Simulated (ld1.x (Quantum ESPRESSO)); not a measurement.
**An ultrasoft potential for sulfur, from input to tests**

Do these settings give a usable potential? It is generated, then checked for transferability, scattering, ghosts and hardness.

Program: ld1.x (Quantum ESPRESSO) 7.5. Reference atom: PBEsol, scalar-relativistic, spherical and spin-unpolarised. All values are calculated.

### 1 The atom and the settings

The settings as typed:

```json
{"element": "sulfur (S, Z = 16)", "type": "ultrasoft", "frozen core": "[Ne]", "valence charge": "6", "reference configuration": "3s2 3p4", "partial waves": "3s (bound): rcut 1.15, rcutus 1.20 bohr; 3s channel at 0.95 Ry: rcut 1.15, rcutus 1.20 bohr; 3p (bound): rcut 1.25, rcutus 1.55 bohr; 3p channel at 0.3 Ry: rcut 1.25, rcutus 1.55 bohr; 3d channel at 0.4 Ry: rcut 1.10, rcutus 1.30 bohr; 3d channel at 2.45 Ry: rcut 1.10, rcutus 1.30 bohr", "local potential": "all-electron potential smoothed inside 1.20 bohr (lloc = -1)", "core correction": "not asked for", "augmentation charge": "built from norm-conserving waves at rcut, not smoothed further"}
```

The nodes and maxima of the atom's own shells, from an earlier all-electron run, set the scale for the radii.

All-electron outer shells of the reference configuration (PBEsol, scalar-relativistic, ld1.x):

```
shell  level (eV)  outermost node (bohr)  outermost maximum (bohr)
   2s     -211.24                   0.13                      0.39
   2p     -156.32                      –                      0.33
   3s      -17.19                   0.60                      1.40
   3p       -6.98                   0.58                      1.61
```

### 2 The generation run

Input file S.in:

```
 &input
   title='S', zed=16., rel=1, dft='PBESOL', iswitch=3,
   config='[Ne] 3s2 3p4 3d-2',
   nld=3, rlderiv=1.70, eminld=-3.0, emaxld=5.0, deld=0.02
 /
 &inputp
   pseudotype=3, tm=.true., lloc=-1, rcloc=1.20,
   nlcc=.false.,
   file_pseudopw='S.UPF', file_wfcaegen='ae.wfc', file_wfcncgen='nc.wfc', file_beta='beta', file_chi='chi', file_wfcusgen='us.wfc'
 /
6
3S  1  0   2.00   0.00  1.15  1.20  0.0
3S  1  0   0.00   0.95  1.15  1.20  0.0
3P  2  1   4.00   0.00  1.25  1.55  0.0
3P  2  1   0.00   0.30  1.25  1.55  0.0
3D  3  2  -2.00   0.40  1.10  1.30  0.0
3D  3  2  -2.00   2.45  1.10  1.30  0.0
 &test
   configts(1)='3s2 3p4'
 /
```

Launch:

```console
$ ld1.x < S.in > S.out
```

Output in S.out (without the banner and most projector matrices):

```text
     Program LD1 v.7.5
     --------------------------- All-electron run ----------------------------

     S
     scalar relativistic calculation

     atomic number is 16.00
     dft =PBESOL   lsd =0 sic =0 latt =0  beta=0.20 tr2=1.0E-14
     Exchange-correlation= PBESOL
                           (   1   4  10   8   0   0   0)
     mesh =1151 r(mesh) =  99.72449 a.u. xmin = -7.00 dx = 0.01250
     1 Ry =  13.60569312 eV, c = 137.03599908

     n l     nl                  e(Ry)          e(Ha)          e(eV)
     1 0     1S 1( 2.00)      -176.5249       -88.2625     -2401.7438
     2 0     2S 1( 2.00)       -15.5260        -7.7630      -211.2416
     2 1     2P 1( 6.00)       -11.4892        -5.7446      -156.3181
     3 0     3S 1( 2.00)        -1.2637        -0.6319       -17.1941
     3 1     3P 1( 4.00)        -0.5129        -0.2564        -6.9783

     final scf error:  7.7E-15 reached in  23 iterations

     Etot =    -796.812305 Ry,    -398.406152 Ha,  -10841.183695 eV

     Ekin =     799.688449 Ry,     399.844224 Ha,   10880.315627 eV
     Encl =   -1901.229872 Ry,    -950.614936 Ha,  -25867.550195 eV
     Eh   =     354.340508 Ry,     177.170254 Ha,    4821.048206 eV
     Exc  =     -49.611389 Ry,     -24.805694 Ha,    -674.997333 eV

     normalization and overlap integrals

     s(1S/1S) =  1.000000  <r> =   0.0970  <r2> =    0.0127  r(max) =   0.0633
     s(2S/2S) =  1.000000  <r> =   0.4797  <r2> =    0.2739  r(max) =   0.3877
     s(2P/2P) =  1.000000  <r> =   0.4429  <r2> =    0.2454  r(max) =   0.3254
     s(3S/3S) =  1.000000  <r> =   1.6958  <r2> =    3.3492  r(max) =   1.4048
     s(3P/3P) =  1.000000  <r> =   2.0704  <r2> =    5.1661  r(max) =   1.6119

     ------------------------ End of All-electron run ------------------------

     --------------------- Generating US pseudopotential ---------------------

      Generating local potential from pseudized AE potential:
      Matching radius rcloc =   1.2000

      Local pseudo, rcloc= 1.194 Estimated cut-off energy=    16.91 Ry

      Wfc   3S  rcut= 1.136  Using Troullier-Martins method
      Wfc-us  3S rcutus= 1.194  Estimated cut-off energy=    29.25 Ry

      Wfc   3S  rcut= 1.136  Using Troullier-Martins method
      Wfc-us  3S rcutus= 1.194  Estimated cut-off energy=    32.11 Ry

      Wfc   3P  rcut= 1.255  Using Troullier-Martins method
      Wfc-us  3P rcutus= 1.533  Estimated cut-off energy=    31.59 Ry

      Wfc   3P  rcut= 1.255  Using Troullier-Martins method
      Wfc-us  3P rcutus= 1.533  Estimated cut-off energy=    33.01 Ry

      Wfc   3D  rcut= 1.108  Using Troullier-Martins method
      Wfc-us  3D rcutus= 1.287  Estimated cut-off energy=    64.43 Ry

      Wfc   3D  rcut= 1.108  Using Troullier-Martins method
      Wfc-us  3D rcutus= 1.287  Estimated cut-off energy=    67.94 Ry

     ------------------- End of pseudopotential generation -------------------

     [... the all-electron block is printed once more ...]


     Computing logarithmic derivative in   1.70520
     Computing logarithmic derivative in   1.70520
     Computing the partial wave expansion
     R is outside the sphere for l=    0 j= 0.00
     R is outside the sphere for l=    0 j= 0.00
     R is outside the sphere for l=    1 j= 0.00
     R is outside the sphere for l=    1 j= 0.00
     R is outside the sphere for l=    2 j= 0.00
     R is outside the sphere for l=    2 j= 0.00

     ---------------------- Testing the pseudopotential ----------------------

     S
     scalar relativistic calculation

     atomic number is 16.00   valence charge is  6.00
     dft =PBESOL   lsd =0 sic =0 latt =0  beta=0.20 tr2=1.0E-14
     mesh =1151 r(mesh) =  99.72449 xmin = -7.00 dx = 0.01250

     n l     nl             e AE (Ry)        e PS (Ry)    De AE-PS (Ry)
     1 0     3S   1( 2.00)       -1.26374       -1.26375        0.00001
     2 1     3P   1( 4.00)       -0.51289       -0.51290        0.00000

     eps = 6.3E-15  iter =  4

     Etot =    -796.812305 Ry,    -398.406152 Ha,  -10841.183695 eV
     Etotps =   -20.125067 Ry,     -10.062534 Ha,    -273.815492 eV

     Ekin =       7.823064 Ry,       3.911532 Ha,     106.438204 eV
     Encl =     -44.101716 Ry,     -22.050858 Ha,    -600.034413 eV
     Ehrt =      16.778638 Ry,       8.389319 Ha,     228.284995 eV
     Ecxc =      -4.088721 Ry,      -2.044360 Ha,     -55.629879 eV
     Epseu=       3.463668 Ry,       1.731834 Ha,      47.125601 eV

     ---------------------- End of pseudopotential test ----------------------
```

Run time: 0.87 s. Hardware: 1 thread of Neoverse-V2, shared host. This counts the later configuration tests of the new file too.

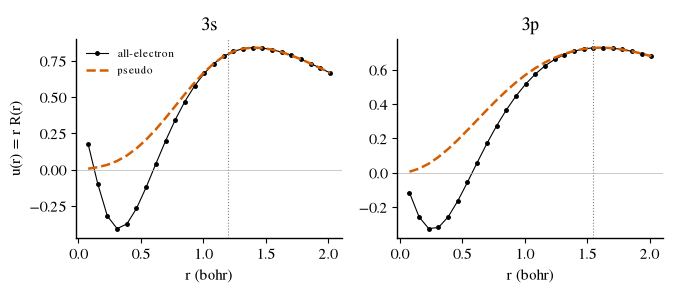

All-electron and pseudo partial waves (3s, 3p), with the matching radii dotted. The curves join 26 sampled radii.

### 3 Testing the new file in other configurations

Input file S.test.in:

```
 &input
   title='S', zed=16., rel=1, dft='PBESOL', iswitch=2,
   config='[Ne] 3s2 3p4 3d-2'
 /
 &test
   file_pseudo='S.UPF', nconf=8,
   configts(1)='3s2 3p4',
   configts(2)='3s2 3p3',
   configts(3)='3s2 3p2',
   configts(4)='3s2 3p1',
   configts(5)='3s1 3p4',
   configts(6)='3s0 3p6',
   configts(7)='3s2 3p4.3',
   configts(8)='3s2 3p0'
 /
```

Launch:

```console
$ ld1.x < S.test.in > S.test.out
```

S.test.out, the pseudopotential blocks:

```text
     ---------------------- Testing the pseudopotential ----------------------

     S
     scalar relativistic calculation

     atomic number is 16.00   valence charge is  6.00
     dft =PBESOL   lsd =0 sic =0 latt =0  beta=0.20 tr2=1.0E-14
     mesh =1151 r(mesh) =  99.72449 xmin = -7.00 dx = 0.01250

     n l     nl             e AE (Ry)        e PS (Ry)    De AE-PS (Ry)
     1 0     3S   1( 2.00)       -1.26374       -1.26375        0.00001
     2 1     3P   1( 4.00)       -0.51289       -0.51290        0.00000

     eps = 2.1E-15  iter =  4

     Etot =    -796.812305 Ry,    -398.406152 Ha,  -10841.183695 eV
     Etotps =   -20.125067 Ry,     -10.062533 Ha,    -273.815484 eV

     Ekin =       7.823064 Ry,       3.911532 Ha,     106.438212 eV
     Encl =     -44.101716 Ry,     -22.050858 Ha,    -600.034412 eV
     Ehrt =      16.778638 Ry,       8.389319 Ha,     228.284994 eV
     Ecxc =      -4.088721 Ry,      -2.044360 Ha,     -55.629879 eV
     Epseu=       3.463668 Ry,       1.731834 Ha,      47.125601 eV

     ---------------------- End of pseudopotential test ----------------------

     ---------------------- Testing the pseudopotential ----------------------

     S
     [...]
     n l     nl             e AE (Ry)        e PS (Ry)    De AE-PS (Ry)
     1 0     3S   1( 2.00)       -2.02549       -2.02526       -0.00023
     2 1     3P   1( 3.00)       -1.23152       -1.23126       -0.00027

     eps = 4.6E-15  iter =  7

     Etot =    -795.949928 Ry,    -397.974964 Ha,  -10829.450459 eV
     Etotps =   -19.262711 Ry,      -9.631355 Ha,    -262.082528 eV
     dEtot_ae =       0.862377 Ry
     dEtot_ps =       0.862356 Ry,   Delta E=       0.000021 Ry

     [...]
     ---------------------- End of pseudopotential test ----------------------

     ---------------------- Testing the pseudopotential ----------------------

     S
     [...]
     n l     nl             e AE (Ry)        e PS (Ry)    De AE-PS (Ry)
     1 0     3S   1( 2.00)       -2.88994       -2.88848       -0.00147
     2 1     3P   1( 2.00)       -2.05324       -2.05165       -0.00159

     eps = 7.6E-15  iter =  8

     Etot =    -794.315237 Ry,    -397.157619 Ha,  -10807.209364 eV
     Etotps =   -17.628714 Ry,      -8.814357 Ha,    -239.850869 eV
     dEtot_ae =       2.497067 Ry
     dEtot_ps =       2.496353 Ry,   Delta E=       0.000714 Ry

     [...]
     ---------------------- End of pseudopotential test ----------------------

     ---------------------- Testing the pseudopotential ----------------------

     S
     [...]
     n l     nl             e AE (Ry)        e PS (Ry)    De AE-PS (Ry)
     1 0     3S   1( 2.00)       -3.83436       -3.82952       -0.00484
     2 1     3P   1( 1.00)       -2.95719       -2.95199       -0.00520  !

     eps = 7.4E-15  iter =  8

     Etot =    -791.816308 Ry,    -395.908154 Ha,  -10773.209701 eV
     Etotps =   -15.132772 Ry,      -7.566386 Ha,    -205.891857 eV
     dEtot_ae =       4.995996 Ry
     dEtot_ps =       4.992294 Ry,   Delta E=       0.003702 Ry

     [...]
     ---------------------- End of pseudopotential test ----------------------

     ---------------------- Testing the pseudopotential ----------------------

     S
     [...]
     n l     nl             e AE (Ry)        e PS (Ry)    De AE-PS (Ry)
     1 0     3S   1( 1.00)       -2.07407       -2.07300       -0.00107
     2 1     3P   1( 4.00)       -1.27364       -1.27340       -0.00023

     eps = 5.9E-15  iter =  9

     Etot =    -795.152700 Ry,    -397.576350 Ha,  -10818.603624 eV
     Etotps =   -18.465813 Ry,      -9.232906 Ha,    -251.240182 eV
     dEtot_ae =       1.659605 Ry
     dEtot_ps =       1.659254 Ry,   Delta E=       0.000351 Ry

     [...]
     ---------------------- End of pseudopotential test ----------------------

     ---------------------- Testing the pseudopotential ----------------------

     S
     [...]
     n l     nl             e AE (Ry)        e PS (Ry)    De AE-PS (Ry)
     1 0     3S   1( 0.00)       -1.35969       -1.35840       -0.00129
     2 1     3P   1( 6.00)       -0.59120       -0.59110       -0.00010

     eps = 7.8E-16  iter = 11

     Etot =    -795.292426 Ry,    -397.646213 Ha,  -10820.504693 eV
     Etotps =   -18.606604 Ry,      -9.303302 Ha,    -253.155738 eV
     dEtot_ae =       1.519879 Ry
     dEtot_ps =       1.518463 Ry,   Delta E=       0.001415 Ry

     [...]
     ---------------------- End of pseudopotential test ----------------------

     ---------------------- Testing the pseudopotential ----------------------

     S
     [...]
     n l     nl             e AE (Ry)        e PS (Ry)    De AE-PS (Ry)
     1 0     3S   1( 2.00)       -1.06098       -1.06099        0.00001
     2 1     3P   1( 4.30)       -0.32252       -0.32253        0.00001

     eps = 8.2E-16  iter =  7

     Etot =    -796.937269 Ry,    -398.468634 Ha,  -10842.883919 eV
     Etotps =   -20.250043 Ry,     -10.125022 Ha,    -275.515871 eV
     dEtot_ae =      -0.124964 Ry
     dEtot_ps =      -0.124976 Ry,   Delta E=       0.000012 Ry

     [...]
     ---------------------- End of pseudopotential test ----------------------

     ---------------------- Testing the pseudopotential ----------------------

     S
     [...]
     n l     nl             e AE (Ry)        e PS (Ry)    De AE-PS (Ry)
     1 0     3S   1( 2.00)       -4.84003       -4.82777       -0.01226  !
     2 1     3P   1( 0.00)       -3.92563       -3.91258       -0.01305  !

     eps = 5.7E-15  iter =  8

     Etot =    -788.379601 Ry,    -394.189800 Ha,  -10726.450912 eV
     Etotps =   -11.704520 Ry,      -5.852260 Ha,    -159.248109 eV
     dEtot_ae =       8.432704 Ry
     dEtot_ps =       8.420547 Ry,   Delta E=       0.012157 Ry

     [...]
     ---------------------- End of pseudopotential test ----------------------
```

Excitation and ionisation energies from 3s2 3p4, with the error of the potential.

```csv
valence configuration,charge,ΔE all-electron (eV),error AE − PS (meV)
3s2 3p3,+1,11.733,+0.3
3s2 3p2,+2,33.974,+9.7
3s2 3p1,+3,67.974,+50
3s1 3p4,+1,22.580,+4.8
3s0 3p6,0,20.679,+19
3s2 3p4.3,-0.3,-1.700,+0.2
3s2 3p0,+4,114.733,+165
```

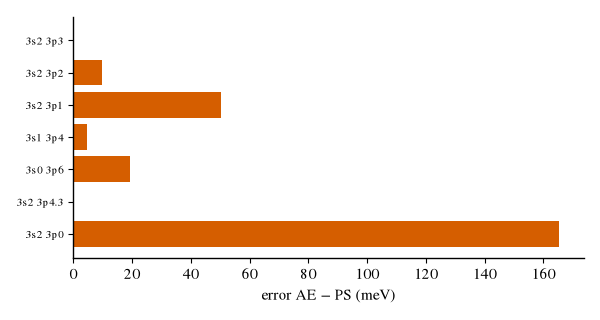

Error of the potential in each test configuration.

### 4 Does it scatter like the atom?

Taken from the files of the generation run. The phase is arctan(r·u′/u) with u = r·R, unwrapped, with energies in Ry. A pole is an energy at which the radial function vanishes at the test radius. The pseudo phase is shifted by a multiple of π to meet the all-electron one at the reference energy. Levels narrower than the energy grid can be missing from the poles. The last column is the largest difference on the grid between −1 and +1 Ry.

| channel | radius (bohr) | reference (Ry) | poles AE | poles PS | window around the reference with phases within 0.05 rad (Ry) | largest difference near zero (rad) |
| --- | --- | --- | --- | --- | --- | --- |
| s | 1.71 | -1.26 | 2.23 | 2.24 | the whole range | 0.000 |
| p | 1.71 | -0.51 | 3.41 | 3.44 | the whole range | 0.000 |
| d | 1.71 | 0.40 | 4.27 | 4.27 | the whole range | 0.000 |

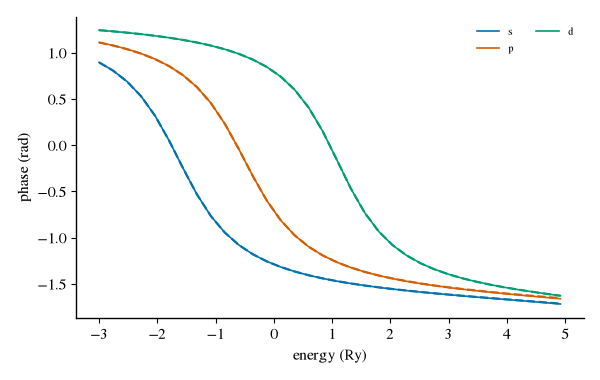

All-electron (solid) and pseudo (dashed) phases against energy.

### 5 Plane-wave convergence, by spherical Bessel functions

A separate test, outside the generator: the pseudo-atom's Hamiltonian at the reference potential is diagonalised in spherical Bessel functions j_l(qr) that vanish at 20 bohr, with q² up to the cutoff.

All-electron valence levels (Ry): 3s -1.2637, 3p -0.5129. The lowest levels of each channel (Ry) by cutoff; the last column sums, over occupied levels, occupation times the distance from the level at 400 Ry. A positive value at high cutoff is not a bound level.

| cutoff (Ry) | s #1 | s #2 | p #1 | d #1 | f #1 | Σ f·Δε (mRy) |
| --- | --- | --- | --- | --- | --- | --- |
| 8 | -1.2402 | -0.0210 | -0.4772 | 0.0714 | 0.1175 | 190.0 |
| 10 | -1.2466 | -0.0212 | -0.4954 | 0.0714 | 0.1175 | 104.3 |
| 15 | -1.2582 | -0.0216 | -0.5101 | 0.0713 | 0.1175 | 22.6 |
| 18 | -1.2622 | -0.0218 | -0.5114 | 0.0712 | 0.1175 | 9.2 |
| 25 | -1.2633 | -0.0218 | -0.5125 | 0.0712 | 0.1175 | 2.5 |
| 30 | -2.6787 | -1.2627 | -0.5128 | 0.0711 | 0.1175 | 2.8 |
| 40 | -10.1455 | -1.2630 | -0.5129 | 0.0711 | 0.1175 | 1.7 |
| 45 | -10.9653 | -1.2632 | -0.5129 | 0.0711 | 0.1175 | 1.3 |
| 50 | -11.4339 | -1.2635 | -0.5129 | 0.0711 | 0.1175 | 0.7 |
| 55 | -11.5072 | -1.2636 | -0.5129 | 0.0711 | 0.1175 | 0.5 |
| 60 | -11.5181 | -1.2636 | -0.5129 | 0.0711 | 0.1175 | 0.3 |
| 400 | -11.6333 | -1.2638 | -0.5129 | 0.0711 | 0.1175 | 0.0 |

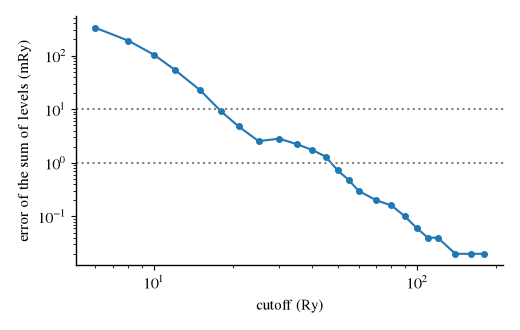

Occupation-weighted error of the valence levels against the cutoff; the dotted lines mark 10 and 1 mRy.

The sum stays within 10 mRy from 18 Ry and within 1 mRy from 50 Ry. The sum leaves out empty levels, which can need more. Ghost test: ghost state, bound below the all-electron valence or empty levels of the same l: s at -158.3 eV.

### 6 Outcome

| quantity | value |
| --- | --- |
| cutoffs for 10 and 1 mRy, occupied levels | 18 Ry and 50 Ry |
| bound ghosts | s at -158.28 eV |
| largest test error (AE − PS) | +165 meV, for 3s2 3p0 |
| largest phase difference near zero energy, channels read | 0.000 rad |
| lowest eigenvalue of the overlap (Bessel basis) | 0.128 (s) |

What this shows: It has a bound ghost (s), a state that the atom doesn't have, and that rules the file out. The worst unpolarised test, 3s2 3p0, is off by 165 meV on 114.7 eV; by total energies transferability rates as fair for so large an energy. That test lies far up in energy; among those under 40 eV, nearer to bonding, the largest error is 19 meV. By its cutoff, 18 Ry for the looser tolerance, it is soft on the atom at that tolerance. The tighter tolerance needs 50 Ry, and converged work needs a cutoff nearer that. The slowest occupied level is 3s: taken alone it needs 35 Ry to come within 1 mRy, against 21 Ry for 3p. Near zero energy the phases of the channels with partial waves agree within 0.001 rad.
